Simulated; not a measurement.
**CsBe2: a trial structure relaxed**

Where does CsBe2 go from the start given, CaC2 type (I4/mmm, No. 139)?

Method: DFT PBE, scalar-relativistic, plane waves, PAW.

## (1) The starting structure

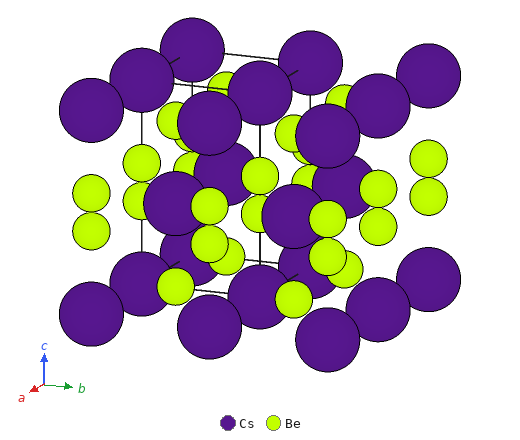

The starting structure, seen slightly off an axis (caesium purple, beryllium green). 2×2×1 cells are drawn. Atoms on the faces are drawn again on the opposite ones. The cell drawn here is the conventional one.

Structure file:

```cif
data_structure
_symmetry_space_group_name_H-M 'I4/mmm'
_symmetry_Int_Tables_number 139
_cell_length_a 4.2701
_cell_length_b 4.2701
_cell_length_c 7.0033
_cell_angle_alpha 90.000
_cell_angle_beta 90.000
_cell_angle_gamma 90.000
_cell_volume 127.70
loop_
_atom_site_label
_atom_site_type_symbol
_atom_site_symmetry_multiplicity
_atom_site_Wyckoff_symbol
_atom_site_fract_x
_atom_site_fract_y
_atom_site_fract_z
_atom_site_occupancy
Cs1 Cs 2 a 0.00000 0.00000 0.00000 1
Be1 Be 4 e 0.50000 0.50000 0.09300 1
```

## (2) Quick check of gap, pressure and forces

input.yaml reads:

```yaml
crystal:
  lattice:
    - [-2.1350325659, 2.1350325659, 3.5016729488]
    - [2.1350325659, -2.1350325659, 3.5016729488]
    - [2.1350325659, 2.1350325659, -3.5016729488]
  atoms:
    - { symbol: Cs, position: [0.0, 0.0, 0.0] }
    - { symbol: Be, position: [0.593, 0.593, 0.0] }
    - { symbol: Be, position: [0.407, 0.407, 0.0] }
basis:
  ecutwfc: 420
kpoints:
  mp_grid: { grid: [6, 6, 6] }
hamiltonian:
  xc: pbe
scf:
  occupations: { method: gaussian, width: 0.1 }
  lower_state_search: "off"
output:
  forces: true
  stress: true
  eigenvalues: true
```

Run with:

```console
> dft run input.yaml --threads 1 --pin off --max-ram 2560MiB --backend cpu --events-out ev --progress --plain --runs-dir out
```

Standard output, shortened:

```text
[...]
SCF converged after 7 iterations
Free energy (F): -5845.597591 eV
[...]
E sigma→0 (E₀):  -5845.584672 eV
Entropy (-TS):   -0.025840 eV (-8.613 meV/atom)
Fermi energy:    6.562448 eV
[...]
--- Forces (eV/Å), atoms counted from 1 ---
  atom   1  Cs     0.00000000     0.00000000     0.00000000
  atom   2  Be     0.00000000    -0.00000000    16.95421003
  atom   3  Be    -0.00000000    -0.00000000   -16.95421003
[...]
--- Stress (GPa, compression-positive) ---
        8.446936       0.000000       0.000000
        0.000000       8.446936       0.000000
        0.000000       0.000000      63.639745
  P = ⅓ Tr σ = 26.8445 GPa (268.445 kbar)
--- Band table (eV; the first three rows and the last of 30) ---
  k-point 0: bands = ["-15.3646", "-2.2164", "-1.8849", "-1.8849", "1.8884", "6.2369", "7.7435", "7.7435", "8.9080", "8.9149", "8.9149"]
[...]
```

Run time: 1.9 s. Hardware: 1 thread of Arm Neoverse V1, shared host; peak memory 0.32 GiB.

From the probe: pressure 26.8 GPa, largest force 16.95 eV/Å, gap on this mesh none (metal). With stress or forces this large, a rough relaxation on a coarse mesh goes ahead of the careful one.

## (3) Rough relaxation on the coarse mesh

input.yaml, as its differences from that of step 2:

```diff
@@ -22 +22,6 @@
   eigenvalues: true
+relax:
+  adjacent_minimum: "off"
+  f_tol: 0.04
+  max_steps: 70
+  cell: { stress_tol: 0.4 }
```

Run with:

```console
> dft run input.yaml --threads 1 --pin off --max-ram 2560MiB --backend cpu --events-out ev --progress --plain --runs-dir out
```

Standard output:

```text
Warning: RAYON_NUM_THREADS=1 ignored (pool sized by the plan → 1); use --threads N
Engine: dft, aarch64-unknown-linux-gnu
Pseudopotentials: kind: paw
Pseudopotential: Cs, paw, valence charge 9, recommended cutoff 420 eV (normal), Cs.paw
Pseudopotential: Be, paw, valence charge 2, recommended cutoff 420 eV (normal), Be.paw
Functional definition: PBE
  parameter kappa = 0.804
  parameter beta = 0.06672455060314922
  exchange = pbe_x(kappa = kappa, mu = beta*pi^2/3)
  correlation = pbe_c(beta = beta)
Crystal: 3 atoms, lattice volume = 63.848 Å³
Basis set: ecut = 420 eV, 1251 PW (Γ), exchange–correlation on 64×64×64 points (8 copies of the dense FFT grid, shifted against one another)
Bands: 11, of which v1, the nominal top of the filled ones, is band 7 counted from 1 (6 counted from 0)
Symmetry: 16 space group operations
Space group: I4/mmm (ITA 139), of the structure as read, at distance tolerance 4.0e-5 Å
k-points: 30 of 216
Non-local potential: Cs, projectors of the file, l = 0: 3, l = 1: 2, l = 2: 2, l = 3: 2
Non-local potential: Be, projectors of the file, l = 0: 2, l = 1: 2, l = 2: 1
PAW form: soft (Blöchl's): semilocal exchange-correlation on the pseudo side does not see the compensation charge
PAW one-centre angular grid: Cs, 194 points (default); XC on 64 Gauss nodes
PAW one-centre angular grid: Be, 110 points (default); XC on 64 Gauss nodes
Initial density: superposition of atomic densities (neutral atoms: chi_scale 0, normalization atom), corrected by the library's trained network
Initial wavefunctions: pseudopotential atomic-orbital guess
Functional: x = pbe(κ = 0.804, μ = 0.2195149727645171), c = pbe(β = 0.06672455060314922)
SCF iter   1: F=—  HF=-5845.623338 eV  |F-HF|=—  |Δ(HF+E_count)|=         —  Δρ=1.08e-2  dr2=9.59e-2  ethr=1.77e-3  ⟨swp⟩=7.6  Hψ=2462  notcnv=0
preconditioner: auto → Kerker (q_TF=auto, 2.093 Å⁻¹)  [metal: Δε(μ)=0.024 eV  Ē_g=8.019 eV  σ=0.100 eV  W_gap=0.14  n_scr=14 (ndim 8)  ℏωp=15.4 eV  f_vac=0.000  D(μ)=5.03/eV (n_scr^D=60)]
SCF iter   2: F=—  HF=-5845.603128 eV  |F-HF|=—  |Δ(HF+E_count)|=   2.02e-2  Δρ=5.80e-3  dr2=2.98e-2  ethr=7.38e-4  ⟨swp⟩=1.9  Hψ=608  notcnv=0  defer=3
SCF iter   3: F=—  HF=-5845.597389 eV  |F-HF|=—  |Δ(HF+E_count)|=   5.74e-3  Δρ=1.06e-3  dr2=1.12e-3  ethr=2.29e-4  ⟨swp⟩=2.6  Hψ=587  notcnv=0  defer=4
SCF iter   4: F=—  HF=-5845.597530 eV  |F-HF|=—  |Δ(HF+E_count)|=   1.42e-4  Δρ=2.79e-4  dr2=7.93e-5  ethr=8.60e-6  ⟨swp⟩=2.0  Hψ=512  notcnv=0  defer=4
SCF iter   5: F=—  HF=-5845.597588 eV  |F-HF|=—  |Δ(HF+E_count)|=   5.78e-5  Δρ=7.41e-5  dr2=4.40e-6  ethr=6.10e-7  ⟨swp⟩=2.8  Hψ=488  notcnv=0  defer=4
SCF iter   6: F=—  HF=-5845.597591 eV  |F-HF|=—  |Δ(HF+E_count)|=   3.15e-6  Δρ=1.44e-5  dr2=1.49e-7  ethr=3.38e-8  ⟨swp⟩=2.8  Hψ=508  notcnv=0  defer=4
SCF iter   7: F=-5845.597591 eV  HF=-5845.597591 eV  |F-HF|=3.66e-9  |Δ(HF+E_count)|=   1.46e-7  Δρ=2.66e-6  dr2=4.46e-9  ethr=7.69e-10  ⟨swp⟩=5.9  Hψ=1475  notcnv=0
SCF 1 converged in 7 iterations: F = -5845.597591 eV  dr2 = 4.46e-9
relax step   1: F+E_penalty+E_count = -5845.59759149 eV  Δ(F+E_penalty+E_count) = +0.000e0 eV  max|allowed force component| = 1.695e1 eV/Å  Δτ_max = 0.0000 Å  P = +26.845 GPa  Ω = 63.848 Å³  (7 SCF iters, dr2 threshold 1.00e-7 eV, accepted)
Crystal: 3 atoms, lattice volume = 72.932 Å³
Basis set: ecut = 420 eV, 1429 PW (Γ), exchange–correlation on 64×64×64 points (8 copies of the dense FFT grid, shifted against one another)
Initial density: handed on by an earlier stage of this run
Initial wavefunctions: those handed on with the density
SCF iter   1: F=—  HF=-5848.967249 eV  |F-HF|=—  |Δ(HF+E_count)|=         —  Δρ=2.38e-2  dr2=1.08e0  ethr=3.10e-3  ⟨swp⟩=5.9  Hψ=2206  notcnv=0
preconditioner: auto → Kerker (q_TF=auto, 2.047 Å⁻¹)  [metal: Δε(μ)=0.043 eV  Ē_g=8.166 eV  σ=0.100 eV  W_gap=0.24  n_scr=14 (ndim 8)  ℏωp=14.4 eV  f_vac=0.000  D(μ)=4.53/eV (n_scr^D=58)]
SCF iter   2: F=—  HF=-5848.716945 eV  |F-HF|=—  |Δ(HF+E_count)|=   2.50e-1  Δρ=1.15e-2  dr2=2.70e-1  ethr=3.10e-3  ⟨swp⟩=2.0  Hψ=685  notcnv=0  defer=5
SCF iter   3: F=—  HF=-5848.643029 eV  |F-HF|=—  |Δ(HF+E_count)|=   7.39e-2  Δρ=2.59e-3  dr2=4.52e-3  ethr=2.08e-3  ⟨swp⟩=2.1  Hψ=522  notcnv=0  defer=6
SCF iter   4: F=—  HF=-5848.644036 eV  |F-HF|=—  |Δ(HF+E_count)|=   1.01e-3  Δρ=6.47e-4  dr2=8.48e-4  ethr=3.48e-5  ⟨swp⟩=1.6  Hψ=563  notcnv=0  defer=5
SCF iter   5: F=—  HF=-5848.643963 eV  |F-HF|=—  |Δ(HF+E_count)|=   7.27e-5  Δρ=1.48e-4  dr2=2.50e-5  ethr=6.53e-6  ⟨swp⟩=2.3  Hψ=436  notcnv=0  defer=5
SCF iter   6: F=—  HF=-5848.643942 eV  |F-HF|=—  |Δ(HF+E_count)|=   2.09e-5  Δρ=3.43e-5  dr2=1.15e-6  ethr=1.92e-7  ⟨swp⟩=2.1  Hψ=523  notcnv=0  defer=5
SCF iter   7: F=-5848.643943 eV  HF=-5848.643943 eV  |F-HF|=1.98e-8  |Δ(HF+E_count)|=   5.63e-7  Δρ=7.01e-6  dr2=5.09e-8  ethr=2.31e-9  ⟨swp⟩=6.0  Hψ=1703  notcnv=0
SCF 2 converged in 7 iterations: F = -5848.643943 eV  dr2 = 5.09e-8
relax step   2: F+E_penalty+E_count = -5848.64394257 eV  Δ(F+E_penalty+E_count) = -3.046e0 eV  max|allowed force component| = 8.532e0 eV/Å  Δτ_max = 0.0722 Å  P = +15.085 GPa  Ω = 72.932 Å³  energy of the carried Pulay correction = -5.914e-4 eV  (7 SCF iters, dr2 threshold 3.00e-7 eV, accepted)
Crystal: 3 atoms, lattice volume = 77.423 Å³
Basis set: ecut = 420 eV, 1533 PW (Γ), exchange–correlation on 64×64×64 points (8 copies of the dense FFT grid, shifted against one another)
iter 1 solved again at ethr=3.07e-3 eV; its pass at ethr=3.10e-3 eV (dr2=3.99e-1 eV) is discarded
SCF iter   1: F=—  HF=-5850.350358 eV  |F-HF|=—  |Δ(HF+E_count)|=         —  Δρ=1.43e-2  dr2=4.00e-1  ethr=3.07e-3  ⟨swp⟩=1.0  Hψ=2714  notcnv=0
preconditioner: auto → Kerker (q_TF=auto, 2.026 Å⁻¹)  [metal: Δε(μ)=0.022 eV  Ē_g=7.953 eV  σ=0.100 eV  W_gap=0.12  n_scr=14 (ndim 8)  ℏωp=14.0 eV  f_vac=0.000  D(μ)=4.63/eV (n_scr^D=60)]
SCF iter   2: F=—  HF=-5850.255241 eV  |F-HF|=—  |Δ(HF+E_count)|=   9.51e-2  Δρ=7.08e-3  dr2=1.07e-1  ethr=3.07e-3  ⟨swp⟩=1.2  Hψ=338  notcnv=0
SCF iter   3: F=—  HF=-5850.223902 eV  |F-HF|=—  |Δ(HF+E_count)|=   3.13e-2  Δρ=1.08e-3  dr2=1.04e-3  ethr=8.20e-4  ⟨swp⟩=2.1  Hψ=643  notcnv=0  defer=4
SCF iter   4: F=—  HF=-5850.224241 eV  |F-HF|=—  |Δ(HF+E_count)|=   3.39e-4  Δρ=1.88e-4  dr2=4.25e-5  ethr=8.00e-6  ⟨swp⟩=2.5  Hψ=583  notcnv=0  defer=4
SCF iter   5: F=—  HF=-5850.224244 eV  |F-HF|=—  |Δ(HF+E_count)|=   3.21e-6  Δρ=4.95e-5  dr2=3.25e-6  ethr=3.27e-7  ⟨swp⟩=2.4  Hψ=478  notcnv=0  defer=4
SCF iter   6: F=-5850.224246 eV  HF=-5850.224246 eV  |F-HF|=7.27e-8  |Δ(HF+E_count)|=   1.37e-6  Δρ=1.53e-5  dr2=2.71e-7  ethr=2.31e-9  ⟨swp⟩=6.1  Hψ=1685  notcnv=0
SCF 3 converged in 6 iterations: F = -5850.224246 eV  dr2 = 2.71e-7
relax step   3: F+E_penalty+E_count = -5850.22424570 eV  Δ(F+E_penalty+E_count) = -1.580e0 eV  max|allowed force component| = 3.345e0 eV/Å  Δτ_max = 0.0764 Å  P = +8.645 GPa  Ω = 77.423 Å³  energy of the carried Pulay correction = -8.558e-4 eV  (6 SCF iters, dr2 threshold 3.00e-7 eV, accepted)
[... from here on, the SCF cycles and remarks between the steps are left out ...]
relax step   4: F+E_penalty+E_count = -5850.81640381 eV  Δ(F+E_penalty+E_count) = -5.922e-1 eV  max|allowed force component| = 1.576e0 eV/Å  Δτ_max = 0.0400 Å  P = +5.242 GPa  Ω = 81.861 Å³  energy of the carried Pulay correction = -1.101e-3 eV  (6 SCF iters, dr2 threshold 3.00e-7 eV, accepted)
relax step   5: F+E_penalty+E_count = -5851.12255201 eV  Δ(F+E_penalty+E_count) = -3.061e-1 eV  max|allowed force component| = 5.689e-1 eV/Å  Δτ_max = 0.0342 Å  P = +2.779 GPa  Ω = 86.538 Å³  energy of the carried Pulay correction = -1.345e-3 eV  (6 SCF iters, dr2 threshold 3.00e-7 eV, accepted)
relax step   6: F+E_penalty+E_count = -5851.25452601 eV  Δ(F+E_penalty+E_count) = -1.320e-1 eV  max|allowed force component| = 1.658e-1 eV/Å  Δτ_max = 0.0111 Å  P = +1.477 GPa  Ω = 90.991 Å³  energy of the carried Pulay correction = -1.563e-3 eV  (6 SCF iters, dr2 threshold 3.00e-7 eV, accepted)
relax step   7: F+E_penalty+E_count = -5851.30636107 eV  Δ(F+E_penalty+E_count) = -5.184e-2 eV  max|allowed force component| = 7.175e-3 eV/Å  Δτ_max = 0.0052 Å  P = +0.487 GPa  Ω = 96.163 Å³  energy of the carried Pulay correction = -1.802e-3 eV  (6 SCF iters, dr2 threshold 3.00e-7 eV, accepted)
relax step   8: F+E_penalty+E_count = -5851.31302261 eV  Δ(F+E_penalty+E_count) = -6.662e-3 eV  max|allowed force component| = 3.357e-2 eV/Å  Δτ_max = 0.0068 Å  P = +0.114 GPa  Ω = 99.279 Å³  energy of the carried Pulay correction = -1.939e-3 eV  (4 SCF iters, dr2 threshold 3.00e-7 eV, accepted)
relax step   9: F+E_penalty+E_count = -5851.33762123 eV  Δ(F+E_penalty+E_count) = -2.460e-2 eV  max|allowed force component| = 4.710e-2 eV/Å  Δτ_max = 0.0000 Å  P = +0.315 GPa  Ω = 99.279 Å³  stress off target by 4.80e-1 GPa  SCF on the basis re-selected at this cell (its energy is not comparable with the rows above)  (5 SCF iters)
relax step  10: F+E_penalty+E_count = -5851.34526965 eV  Δ(F+E_penalty+E_count) = -7.648e-3 eV  max|allowed force component| = 3.374e-3 eV/Å  Δτ_max = 0.0261 Å  P = +0.097 GPa  Ω = 104.509 Å³  energy of the carried Pulay correction = -2.216e-4 eV  (4 SCF iters, dr2 threshold 3.00e-7 eV, accepted)
iter 1 solved again at ethr=5.08e-6 eV; its pass at ethr=3.10e-3 eV (dr2=6.60e-4 eV) is discarded
SCF iter   1: F=—  HF=-5851.345486 eV  |F-HF|=—  |Δ(HF+E_count)|=         —  Δρ=1.52e-5  dr2=2.35e-7  ethr=5.08e-6  ⟨swp⟩=2.1  Hψ=3072  notcnv=0
eigensolver tolerance schedule: the retry pair's looser diagonalisation over-reported the residual by 2803.96 of it (diagonalisation noise at an unbounded share of the residual, at the tolerance the schedule requests for it); recorded, not acted on — ethr = c·dr2/N_el stays at c = 1.0e-1
preconditioner: auto → none  [insulator: Δε(μ)=0.134 eV  Ē_g=7.508 eV  σ=0.100 eV  W_gap=0.63  n_scr=14 (ndim 8)  ℏωp=12.0 eV  f_vac=0.000  D(μ)=0.97/eV (n_scr^D=0)  ε∞_Penn≈3.6]
SCF iter   2: F=—  HF=-5851.345488 eV  |F-HF|=—  |Δ(HF+E_count)|=   2.76e-6  Δρ=8.05e-6  dr2=3.09e-8  ethr=1.81e-9  ⟨swp⟩=2.3  Hψ=549  notcnv=0
SCF iter   3: F=—  HF=-5851.345489 eV  |F-HF|=—  |Δ(HF+E_count)|=   1.84e-7  Δρ=2.92e-6  dr2=4.66e-9  ethr=2.38e-10  ⟨swp⟩=2.2  Hψ=445  notcnv=0
SCF iter   4: F=-5851.345489 eV  HF=-5851.345489 eV  |F-HF|=3.27e-11  |Δ(HF+E_count)|=   3.02e-8  Δρ=2.30e-7  dr2=6.95e-11  ethr=1.48e-11  ⟨swp⟩=4.6  Hψ=1223  notcnv=0
SCF 11 converged in 4 iterations: F = -5851.345489 eV  dr2 = 6.95e-11
relax step  11: F+E_penalty+E_count = -5851.34548861 eV  Δ(F+E_penalty+E_count) = -2.190e-4 eV  max|allowed force component| = 3.399e-3 eV/Å  Δτ_max = 0.0000 Å  P = +0.097 GPa  Ω = 104.509 Å³  stress off target by 1.98e-1 GPa  SCF on the basis re-selected at this cell (its energy is not comparable with the rows above)  (4 SCF iters)
basis re-selected at this cell: Δ(F+E_penalty+E_count) = -2.190e-4 eV, ΔP = -0.000 GPa vs the last step (what re-selecting the basis moved, of the pressure what is left beyond the Pulay correction that the steps carried, after the strain that the cell walked since its last selection, with what the two solves' SCF thresholds leave and, on support functions, any second-order correction that the steps lacked; it is no measure of the basis error at this ecutwfc). This SCF's stress stands 1.98e-1 GPa from its target on what of the cell is left free (relax.cell.stress_tol is 4.00e-1 GPa) and its largest allowed force component is 3.40e-3 eV/Å (relax.f_tol is 4.00e-2 eV/Å): within both
SCF converged after 4 iterations
Free energy (F): -5851.345489 eV
Harris-Foulkes:  -5851.345489 eV  (|F-HF|=3.27e-11)
Internal energy: -5851.340636 eV  (E = F + TS)
E sigma→0 (E₀):  -5851.343062 eV
Entropy (-TS):   -0.004853 eV (-1.618 meV/atom)
Fermi energy:    3.225484 eV
--- Per-component energies (eV) ---
  E_band       = -67.170334
  E_kinetic    = 168.967120
  E_local      = -317.704115  (includes V_loc(G=0)·N_el)
  E_nonlocal   = 42.531991
  E_hartree    = 110.737948
  E_xc         = -206.575300
  E_vxc        = -158.621398  (∫ρ·V_xc dr)
  E_paw        = -5185.988817  (= ΣΔE_a)
  E_vpaw       = -23.819805  (= ΣTr[D̂ρ^β])
  E_aug_tail   = -0.000002  (compensation charges beyond the density's cutoff)
  E_ewald      = -463.309461
  E_smearing   = -0.004853  (= −TS)
  E_closure    = 0.000000  (closes the sum)
  Σ components = -5851.345489   (vs F -5851.345489, Δ=0.00e0)
--- Forces (eV/Å), atoms counted from 1 ---
  atom   1  Cs     0.00000000    -0.00000000    -0.00000000
  atom   2  Be     0.00000000    -0.00000000     0.00339901
  atom   3  Be    -0.00000000     0.00000000    -0.00339901
  max |Σ_I F_I| component: 6.94e-18 eV/Å
--- Stress (GPa, compression-positive) ---
        0.046025      -0.000000       0.000000
       -0.000000       0.046025      -0.000000
        0.000000       0.000000       0.197518
  P = ⅓ Tr σ = 0.0965 GPa (0.965 kbar)
--- Band table (eV; the first three rows and the last of 30) ---
  k-point 0: bands = ["-18.8973", "-5.7170", "-5.7151", "-5.7151", "-1.4025", "2.4511", "3.6048", "5.0446", "5.0446", "5.1068", "5.1068"]
  k-point 1: bands = ["-18.8880", "-5.8499", "-5.7906", "-5.7187", "-0.9524", "2.5555", "3.1345", "3.9899", "4.3903", "4.6766", "6.0677"]
  k-point 2: bands = ["-18.8695", "-6.0198", "-5.9363", "-5.7240", "-0.5182", "2.5570", "2.8501", "3.5727", "3.9825", "4.5915", "6.5653"]
  k-point 29: bands = ["-18.8913", "-5.9473", "-5.7475", "-5.7475", "-0.7843", "1.4233", "4.4201", "4.4201", "5.2044", "5.2309", "7.3335"]
--- Relaxed structure (9 steps of the walk, 9 accepted, 2 SCFs on fresh bases) ---
  F+E_penalty+E_count = -5851.34548861 eV   max|allowed force component| = 3.399e-3 eV/Å   (the final SCF, on the basis selected at the relaxed cell)
  cell:  # Å, volume = 104.5088 Å³
    - [-2.366878035134738, 2.3668780351347376, 4.6638135293370295]
    - [2.366878035134738, -2.3668780351347376, 4.6638135293370295]
    - [2.366878035134738, 2.3668780351347376, -4.6638135293370295]
  atoms:
    - { symbol: Cs, position: [6.192481070267011e-19, 6.192481070267011e-19, -5.0858395901884e-35] }
    - { symbol: Be, position: [0.6209480207664819, 0.6209480207664819, 1.0054018459625382e-34] }
    - { symbol: Be, position: [0.37905197923351824, 0.37905197923351824, 1.4079473828141773e-34] }
```

It took 24 s on 1 thread of Arm Neoverse V1, shared host; peak memory 0.38 GiB.

The steps of the relaxation:

| step | energy from step 1 (eV/cell) | largest force component (eV/Å) | pressure (GPa) | volume (Å³) |
| --- | --- | --- | --- | --- |
| 1 | 0.0000 | 16.9542 | 26.84 | 63.85 |
| 2 | -3.0464 | 8.5320 | 15.09 | 72.93 |
| 3 | -4.6267 | 3.3455 | 8.64 | 77.42 |
| 4 | -5.2188 | 1.5759 | 5.24 | 81.86 |
| 5 | -5.5250 | 0.5689 | 2.78 | 86.54 |
| 6 | -5.6569 | 0.1658 | 1.48 | 90.99 |
| 7 | -5.7088 | 0.0072 | 0.49 | 96.16 |
| 8 | -5.7154 | 0.0336 | 0.11 | 99.28 |
| 9 | -5.7400 | 0.0471 | 0.32 | 99.28 |
| 10 | -5.7477 | 0.0034 | 0.10 | 104.51 |
| 11 | -5.7479 | 0.0034 | 0.10 | 104.51 |

Step 1 is the start. Steps 9, 11 each repeat the geometry before them on a plane-wave basis chosen anew, so the energy can jump there without any move.

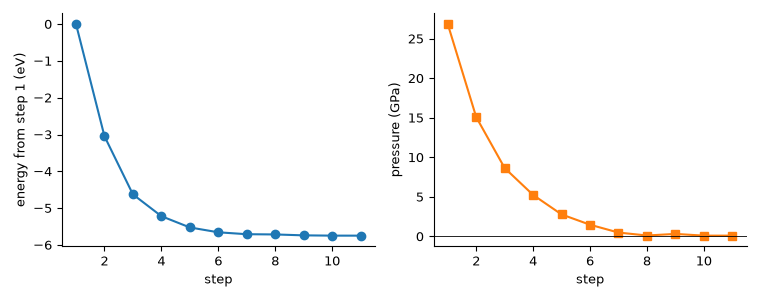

Energy and pressure along the relaxation.

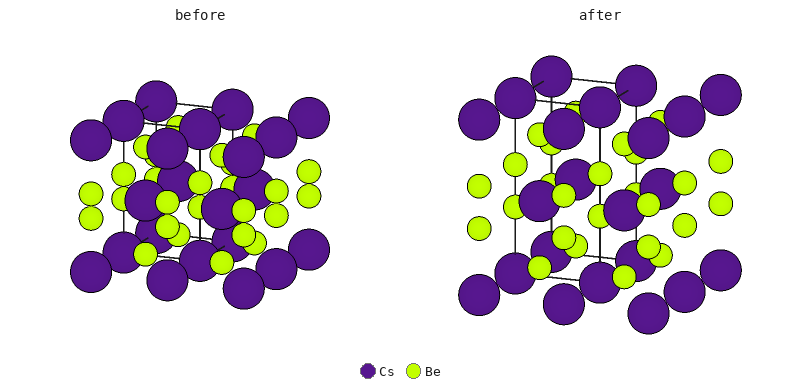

The structure before (left) and after (right) the relaxation, drawn at the same scale.

Lengths and angles in the start's conventional setting:

|  | before | after | change |
| --- | --- | --- | --- |
| a (Å) | 4.270 | 4.734 | +10.9 % |
| b (Å) | 4.270 | 4.734 | +10.9 % |
| c (Å) | 7.003 | 9.328 | +33.2 % |
| volume (Å³/atom) | 21.28 | 34.84 | +63.7 % |
| shortest distance (Å) | 1.303 | 2.256 | +73.2 % |
| space group (0.01 Å) | I4/mmm | I4/mmm | same |

Forces and stress were held to the start's 16 operations: a distortion of lower symmetry was not tested.

[end of part 1 of 2]
